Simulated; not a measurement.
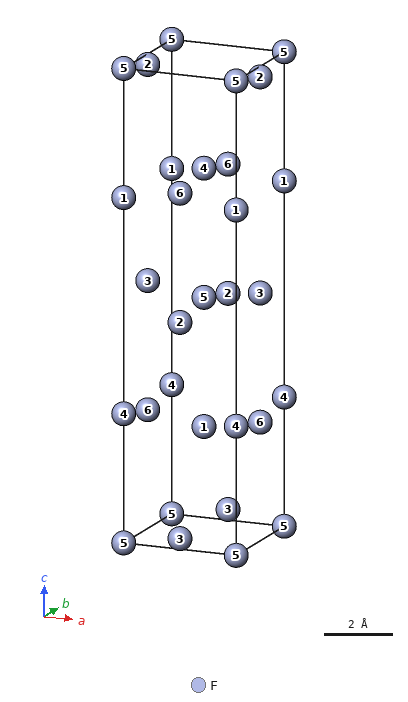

Fig. 1: The input geometry (ball-and-stick view of the cell 2 times as large as that of the calculation, set on its symmetry axes, seen slightly off an axis; atoms are numbered from 1 in the order of the input).

## Geometry relaxation, with input and output: F

The run: geometry relaxation of F (I4₁/amd, 6 atoms in the cell). Method and program: DFT PBE, scalar-relativistic, plane waves, PAW, no spin polarisation.

The structure was made by a generator, so it may or may not be a known phase. Figures and captions count atoms from 1; the log counts them from 0 in places.

### The input
```yaml
crystal:
  lattice:
    - [-1.8060948337, 1.8060948337, 7.2511624642]
    - [1.8060948337, -1.8060948337, 7.2511624642]
    - [1.8060948337, 1.8060948337, -7.2511624642]
  atoms:
    - { symbol: F, position: [0.7277855718, 0.7277855718, 0.0] }
    - { symbol: F, position: [0.4777855718, 0.9777855718, 0.5] }
    - { symbol: F, position: [0.0222144282, 0.5222144282, 0.5] }
    - { symbol: F, position: [0.2722144282, 0.2722144282, 0.0] }
    - { symbol: F, position: [0.0, 0.0, 0.0] }
    - { symbol: F, position: [0.75, 0.25, 0.5] }
basis:
  ecutwfc: 420
kpoints:
  mp_grid: { grid: [14, 14, 14] }
hamiltonian:
  xc: pbe
scf:
  occupations: { method: gaussian, width: 0.1 }
output:
  forces: true
  stress: true
  eigenvalues: true
  write_density: true
  write_potential: true
  elf: true
  volumetric_format: npy
relax:
  adjacent_minimum: "off"
  f_tol: 0.01
  max_steps: 80
  cell: { stress_tol: 0.05 }
```

Run on 1 thread of Arm Neoverse N1, 24 GiB of memory available, shared host.

Launch command:
```bash
dft run input.yaml --threads 1 --pin off --max-ram 2560MiB --backend cpu --events-out ev --progress --plain --runs-dir out
```

### Log
```
basis.fft_grid_basis auto: the FFT boxes are laid along the combinations [[1, -1, 0], [0, 1, 0], [1, 0, 1]] of the cell's own vectors, 5.108, 7.688 and 3.612 Å long. The dense box has 36×54×25 points. Along the cell's own vectors, as sized, it would have 54×54×54, 3.24 times as many. Of the 16 symmetry operations that the crystal satisfies within crystal.symmetry.tolerance (time reversal apart; of a slab, those that keep its plane) the dense box along the cell's own vectors carries 16, and the one as laid loses 14 of those. basis.fft_grid_basis: typed keeps the cell's own vectors: state it where this run's energies or levels are differenced outside the engine with another run's, or held beside a run that keeps those vectors. Those combinations have planes normal to reciprocal vector 3, as the cell's own vectors have. Each planar average written beside output.write_density, output.write_potential has a row for each plane of the box: 25. The volumetric files lie along those combinations, not along the cell's own vectors: a cube or XSF file states them, and fields.json those of NumPy files.
Engine: dft, aarch64-unknown-linux-gnu
Pseudopotentials: kind: paw
Pseudopotential: F, paw, valence charge 7, recommended cutoff 420 eV (normal), F.paw
Functional definition: PBE
  parameter kappa = 0.804
  parameter beta = 0.06672455060314922
  exchange = pbe_x(kappa = kappa, mu = beta*pi^2/3)
  correlation = pbe_c(beta = beta)
Crystal: 6 atoms, lattice volume = 94.613 Å³
Basis set: ecut = 420 eV, 1861 PW (Γ), FFT grids on a1−a2, a2, a1+a3, exchange–correlation on 72×108×50 points (8 copies of the dense FFT grid, shifted against one another)
Bands: 27, of which v1, the nominal top of the filled ones, is band 21 counted from 1 (20 counted from 0)
Symmetry: 16 space group operations
Space group: I41/amd (ITA 141), of the structure as read, at distance tolerance 4.6e-5 Å
k-points: 244 of 2744
Non-local potential: F, projectors of the file, l = 0: 2, l = 1: 2, l = 2: 1
PAW form: soft (Blöchl's): semilocal exchange-correlation on the pseudo side does not see the compensation charge
PAW one-centre angular grid: F, 110 points (default); XC on 64 Gauss nodes
Initial density: superposition of atomic densities (neutral atoms: chi_scale 0, normalization atom), corrected by the library's trained network
Initial wavefunctions: pseudopotential atomic-orbital guess
Functional: x = pbe(κ = 0.804, μ = 0.2195149727645171), c = pbe(β = 0.06672455060314922)
SCF iter   1: F=—  HF=-4830.555587 eV  |F-HF|=—  |Δ(HF+E_count)|=         —  Δρ=1.45e-2  dr2=4.63e-2  ethr=1.77e-3  ⟨swp⟩=5.3  Hψ=23764  notcnv=0
preconditioner: auto → LDOS  [metal: Δε(μ)=0.026 eV  Ē_g=14.552 eV  σ=0.100 eV  W_gap=0.14  n_scr=20 (ndim 8)  ℏωp=24.7 eV  f_vac=0.366  D(μ)=3.60/eV (n_scr^D=34)  β→1.0]
SCF iter   2: F=—  HF=-4830.550062 eV  |F-HF|=—  |Δ(HF+E_count)|=   5.53e-3  Δρ=3.62e-3  dr2=5.79e-3  ethr=1.10e-4  ⟨swp⟩=2.4  Hψ=14283  notcnv=0  defer=421
SCF iter   3: F=—  HF=-4830.548764 eV  |F-HF|=—  |Δ(HF+E_count)|=   1.30e-3  Δρ=1.01e-3  dr2=8.46e-4  ethr=1.38e-5  ⟨swp⟩=2.0  Hψ=10056  notcnv=0  defer=421
SCF iter   4: F=—  HF=-4830.548744 eV  |F-HF|=—  |Δ(HF+E_count)|=   1.94e-5  Δρ=4.84e-4  dr2=1.34e-4  ethr=2.02e-6  ⟨swp⟩=2.0  Hψ=9628  notcnv=0  defer=421
SCF iter   5: F=—  HF=-4830.548720 eV  |F-HF|=—  |Δ(HF+E_count)|=   2.46e-5  Δρ=7.10e-5  dr2=2.80e-6  ethr=3.20e-7  ⟨swp⟩=2.4  Hψ=9754  notcnv=0  defer=421
SCF iter   6: F=—  HF=-4830.548828 eV  |F-HF|=—  |Δ(HF+E_count)|=   1.09e-4  Δρ=1.29e-5  dr2=6.41e-8  ethr=2.38e-10  ⟨swp⟩=9.0  Hψ=42621  notcnv=0
SCF iter   7: F=-4830.548828 eV  HF=-4830.548828 eV  |F-HF|=5.71e-10  |Δ(HF+E_count)|=   4.63e-9  Δρ=1.13e-6  dr2=4.84e-10  ethr=1.53e-10  ⟨swp⟩=4.1  Hψ=33690  notcnv=0
SCF 1 converged in 7 iterations: F = -4830.548828 eV  dr2 = 4.84e-10
  greatest PAW one-centre occupation: 0.951 electrons in one spin orbital (limit 2), on the F atom at site 5 (counted from 0), in its partial waves of l = 0
relax step   1: F+E_penalty+E_count = -4830.54882847 eV  Δ(F+E_penalty+E_count) = +0.000e0 eV  max|allowed force component| = 9.687e-5 eV/Å  Δτ_max = 0.0000 Å  P = +0.013 GPa  Ω = 94.613 Å³  (7 SCF iters, dr2 threshold 1.00e-7 eV, accepted)
Initial density: handed on by an earlier stage of this run
Initial wavefunctions: pseudopotential atomic-orbital guess (no wavefunctions were taken with the density)
iter 1 solved again at ethr=8.36e-8 eV; its pass at ethr=3.10e-3 eV (dr2=3.51e-5 eV) is discarded
SCF iter   1: F=—  HF=-4830.548720 eV  |F-HF|=—  |Δ(HF+E_count)|=         —  Δρ=1.81e-6  dr2=1.68e-9  ethr=8.36e-8  ⟨swp⟩=3.0  Hψ=40571  notcnv=0
eigensolver tolerance schedule: the retry pair's looser diagonalisation over-reported the residual by 20897.70 of it (diagonalisation noise at 1.29 of the residual, at the tolerance the schedule requests for it); recorded, not acted on — ethr = c·dr2/N_el stays at c = 1.0e-1
preconditioner: auto → LDOS  [metal: Δε(μ)=0.025 eV  Ē_g=14.547 eV  σ=0.100 eV  W_gap=0.14  n_scr=20 (ndim 8)  ℏωp=24.7 eV  f_vac=0.369  D(μ)=3.68/eV (n_scr^D=34)  β→1.0]
SCF iter   2: F=—  HF=-4830.548828 eV  |F-HF|=—  |Δ(HF+E_count)|=   1.08e-4  Δρ=1.35e-6  dr2=3.90e-10  ethr=4.00e-12  ⟨swp⟩=3.4  Hψ=16042  notcnv=0
SCF iter   3: F=-4830.548828 eV  HF=-4830.548828 eV  |F-HF|=6.82e-10  |Δ(HF+E_count)|=   3.28e-9  Δρ=5.11e-7  dr2=5.87e-11  ethr=1.00e-12  ⟨swp⟩=4.7  Hψ=31450  notcnv=0
SCF 2 converged in 3 iterations: F = -4830.548828 eV  dr2 = 5.87e-11
relax step   2: F+E_penalty+E_count = -4830.54882847 eV  Δ(F+E_penalty+E_count) = -2.319e-10 eV  max|allowed force component| = 9.700e-5 eV/Å  Δτ_max = 0.0000 Å  P = +0.013 GPa  Ω = 94.613 Å³  stress off target by 4.64e-2 GPa  SCF on the basis re-selected at this cell (its energy is not comparable with the rows above)  (3 SCF iters)
```

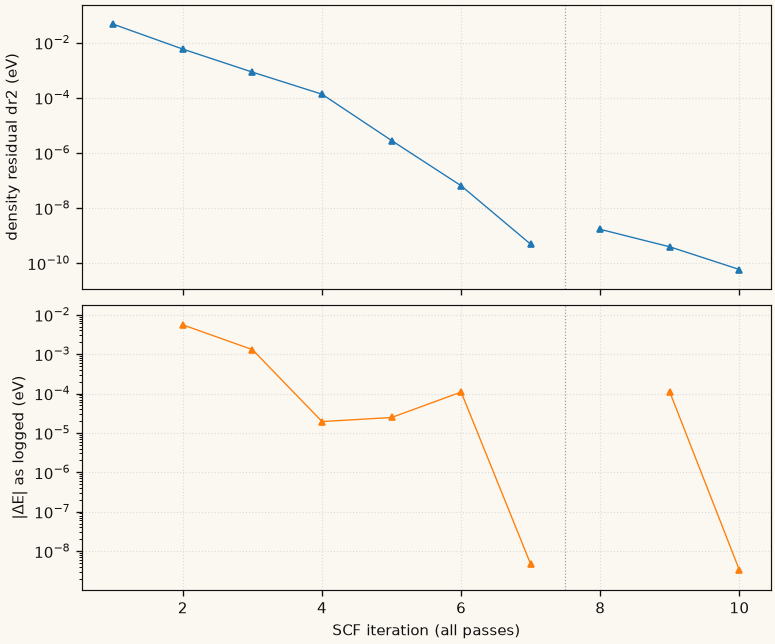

Fig. 2: Convergence of the self-consistent field: density residual dr2 and size of the energy change against the SCF iteration. The dotted lines part the SCF passes of the relaxation: geometry steps, rejected trials and re-solves on a re-selected basis. The passes take 7 and 3 iterations.

```
basis re-selected at this cell: Δ(F+E_penalty+E_count) = -2.319e-10 eV, ΔP = +0.000 GPa vs the last step (what re-selecting the basis moved, of the pressure what is left beyond the Pulay correction that the steps carried, after the strain that the cell walked since its last selection, with what the two solves' SCF thresholds leave and, on support functions, any second-order correction that the steps lacked; it is no measure of the basis error at this ecutwfc). This SCF's stress stands 4.64e-2 GPa from its target on what of the cell is left free (relax.cell.stress_tol is 5.00e-2 GPa) and its largest allowed force component is 9.70e-5 eV/Å (relax.f_tol is 1.00e-2 eV/Å): within both
SCF converged after 3 iterations
Free energy (F): -4830.548828 eV
Harris-Foulkes:  -4830.548828 eV  (|F-HF|=6.82e-10)
Internal energy: -4830.530416 eV  (E = F + TS)
E sigma→0 (E₀):  -4830.539622 eV
Entropy (-TS):   -0.018412 eV (-3.069 meV/atom)
Fermi energy:    -3.845281 eV
--- Per-component energies (eV) ---
  E_band       = -484.623963
  E_kinetic    = 1203.532749
  E_local      = -4438.100154  (includes V_loc(G=0)·N_el)
  E_nonlocal   = 440.044442
  E_hartree    = 1644.916580
  E_xc         = -467.193908
  E_vxc        = -598.267369  (∫ρ·V_xc dr)
  E_paw        = -1191.215367  (= ΣΔE_a)
  E_vpaw       = -381.678072  (= ΣTr[D̂ρ^β])
  E_aug_tail   = 0.011256  (compensation charges beyond the density's cutoff)
  E_ewald      = -2022.526014
  E_smearing   = -0.018412  (= −TS)
  E_closure    = 0.000000  (closes the sum)
  Σ components = -4830.548828   (vs F -4830.548828, Δ=0.00e0)
--- Forces (eV/Å), atoms counted from 1 ---
  atom   1  F      0.00000000    -0.00000000     0.00009700
  atom   2  F     -0.00000000     0.00000000     0.00009700
  atom   3  F     -0.00000000     0.00000000    -0.00009700
  atom   4  F      0.00000000     0.00000000    -0.00009700
  atom   5  F      0.00000000     0.00000000     0.00000000
  atom   6  F     -0.00000000     0.00000000    -0.00000000
  max |Σ_I F_I| component: 1.69e-20 eV/Å
--- Stress (GPa, compression-positive) ---
       -0.004133      -0.000000       0.000000
       -0.000000      -0.004133      -0.000000
        0.000000      -0.000000       0.046378
  P = ⅓ Tr σ = 0.0127 GPa (0.127 kbar)
--- Band table (eV; the first three rows and the last of 244) ---
  k-point 0: bands = ["-27.5200", "-27.5030", "-23.8541", "-23.8384", "-22.7011", "-22.6845", "-10.2420", "-10.2420", "-10.2352", "-10.2352", "-7.6045", "-7.3073", "-4.8319", "-4.7367", "-4.6117", "-4.6117", "-4.5587", "-4.5587", "-4.5304", "-4.3291", "-2.1047", "-2.1047", "-2.0923", "-2.0923", "5.3367", "7.8406", "10.3799"]
  k-point 1: bands = ["-27.4814", "-27.4648", "-23.8767", "-23.8615", "-22.7674", "-22.7509", "-10.1535", "-10.1428", "-10.1338", "-10.1286", "-7.5556", "-7.2735", "-4.8507", "-4.8067", "-4.6334", "-4.6298", "-4.6292", "-4.6019", "-4.4698", "-4.3537", "-2.1981", "-2.1824", "-2.1765", "-2.1635", "5.4720", "7.9153", "10.5018"]
  k-point 2: bands = ["-27.3683", "-27.3531", "-23.9392", "-23.9256", "-22.9557", "-22.9400", "-9.8979", "-9.8754", "-9.8218", "-9.8205", "-7.4153", "-7.1771", "-4.9913", "-4.9237", "-4.8030", "-4.7580", "-4.6897", "-4.6135", "-4.3867", "-4.3862", "-2.4682", "-2.4467", "-2.3866", "-2.3726", "5.8648", "8.1410", "10.8302"]
  k-point 243: bands = ["-27.5114", "-27.5114", "-23.8462", "-23.8462", "-22.6927", "-22.6927", "-10.2498", "-10.2498", "-10.2265", "-10.2265", "-7.4574", "-7.4574", "-4.8041", "-4.8041", "-4.6094", "-4.6094", "-4.5601", "-4.5601", "-4.4114", "-4.4114", "-2.1057", "-2.1057", "-2.0900", "-2.0900", "6.3154", "6.3154", "12.0588"]
--- Relaxed structure (1 steps of the walk, 1 accepted, 1 SCFs on fresh bases) ---
  F+E_penalty+E_count = -4830.54882847 eV   max|allowed force component| = 9.700e-5 eV/Å   (the final SCF, on the basis selected at the relaxed cell)
  cell:  # Å, volume = 94.6125 Å³
    - [-1.8060948337, 1.8060948337, 7.2511624642]
    - [1.8060948337, -1.8060948337, 7.2511624642]
    - [1.8060948337, 1.8060948337, -7.2511624642]
  atoms:
    - { symbol: F, position: [0.7277855717999999, 0.7277855717999999, 0.0] }
    - { symbol: F, position: [0.4777855717999999, 0.9777855717999999, 0.4999999999999999] }
    - { symbol: F, position: [0.0222144282, 0.5222144281999999, 0.5] }
    - { symbol: F, position: [0.2722144282, 0.2722144282, 0.0] }
    - { symbol: F, position: [0.0, 0.0, 0.0] }
    - { symbol: F, position: [0.75, 0.24999999999999997, 0.4999999999999999] }
```

### Trajectory as extended XYZ (Å, eV, eV/Å), 2 frames, from step=1 to step=2
```
6
Lattice="-1.8061 1.8061 7.2512 1.8061 -1.8061 7.2512 1.8061 1.8061 -7.2512" Properties=species:S:1:pos:R:3:forces:R:3 step=1 energy=-4830.54883 pressure_GPa=0.01
F     0.0000    0.0000   10.5546    0.0000   0.0000   0.0001
F     1.8061    0.0000    6.9290    0.0000   0.0000   0.0001
F     1.8061    0.0000    0.3222    0.0000   0.0000  -0.0001
F     0.0000    0.0000    3.9477    0.0000   0.0000  -0.0001
F     0.0000    0.0000    0.0000    0.0000   0.0000   0.0000
F     0.0000    1.8061    3.6256    0.0000   0.0000   0.0000
6
Lattice="-1.8061 1.8061 7.2512 1.8061 -1.8061 7.2512 1.8061 1.8061 -7.2512" Properties=species:S:1:pos:R:3:forces:R:3 step=2 energy=-4830.54883 pressure_GPa=0.01
F     0.0000    0.0000   10.5546    0.0000   0.0000   0.0001
F     1.8061    0.0000    6.9290    0.0000   0.0000   0.0001
F     1.8061    0.0000    0.3222    0.0000   0.0000  -0.0001
F     0.0000    0.0000    3.9477    0.0000   0.0000  -0.0001
F     0.0000    0.0000    0.0000    0.0000   0.0000   0.0000
F     0.0000    1.8061    3.6256    0.0000   0.0000   0.0000
```

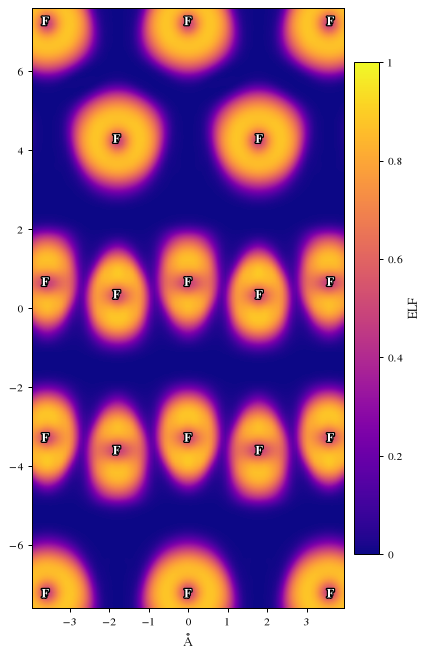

Fig. 3: Electron localisation function on the (100) plane of the conventional cell. The plane passes through F nuclei. The fields are those of the smooth PAW valence density.

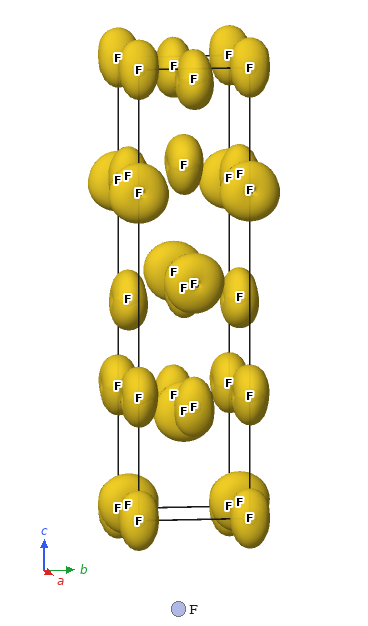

Fig. 4: Isosurface of the ELF at 0.65 (yellow), seen slightly off an axis. Only the valence region is drawn (cores and ρ < 0.01 e/Å³ removed). Sticks mark near contacts. The outline is the cell set on symmetry axes.

### Results in brief

| quantity | value |
| --- | --- |
| outcome | converged |
| space group (tolerance 0.01 Å) | I4₁/amd (141) |
| electrons treated | 42 |
| free energy | −4830.5488 eV |
| Fermi energy | −3.845 eV |
| gap on the k-point mesh | none (metallic) |
| pressure | 0.01 GPa |
| final volume | 94.61 Å³ |
| largest force (length of the vector) at the end | under 0.001 eV/Å |
| final cell | a = 7.688 Å, b = 7.688 Å, c = 7.688 Å, α = 152.83°, β = 152.83°, γ = 38.81° |
| wall time | 2.4 min |
| peak memory | 0.69 GiB |
